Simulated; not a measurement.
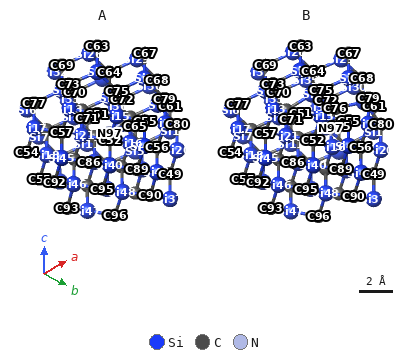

Two geometries of a defect cell of composition Si48C48N (cell charge +1), drawn at one scale. One is the start of a relaxation, the other its converged end. A ball-and-stick model of the atoms within 5.8 Å of the atom that moves most (axes of the cell of the calculation (origin shifted)), seen from a free direction.

These are results of DFT, PBEsol, PAW, plane waves, not measurements. Set-up: plane-wave cutoff 420 eV; k-point mesh 1 × 1 × 1; mesh shifted by (0.25, 0.25, 0.25); no spin polarisation; atoms relaxed in a fixed cell; force threshold 0.03 eV/Å; at most 80 steps.

Which geometry has the lower energy?

Answer. Structure B is the relaxed one. The atom that moves furthest is the N atom (1.17 Å roughly along [2 2 1]). By element the largest moves are N 1.17 Å, C 0.59 Å, Si 0.29 Å. The cell stays as it was. Among the contacts that change: N–Si 2.288 → 3.372 Å, N–Si 2.258 → 2.997 Å, C–Si 1.850 → 2.509 Å, C–Si 1.935 → 2.566 Å. New bonds form, among them: N–Si (2.19 → 1.77 Å). Bonds break, among them: C–Si (1.85 → 2.51 Å). Bond angles that change, for instance: C–Si–N 162.2° → 110.8°, Si–C–N 164.8° → 114.4°, Si–N–C 71.4° → 112.9°. Over 21 accepted moves (23 points after the start) the energy falls by 5.402 eV per cell of the calculation. Largest force component: 3.3 eV/Å at the start, 0.026 eV/Å at the end. The line search rejected the trial steps at points 12, 21 of the run. Cost: 45 s on 1 × NVIDIA H100 80GB HBM3 with 4 threads of AMD EPYC 7R13 Processor, peak memory 1.5 GiB.

Limits of the set-up: the cell is charged, on a uniform background, and energies carry no finite-size correction.
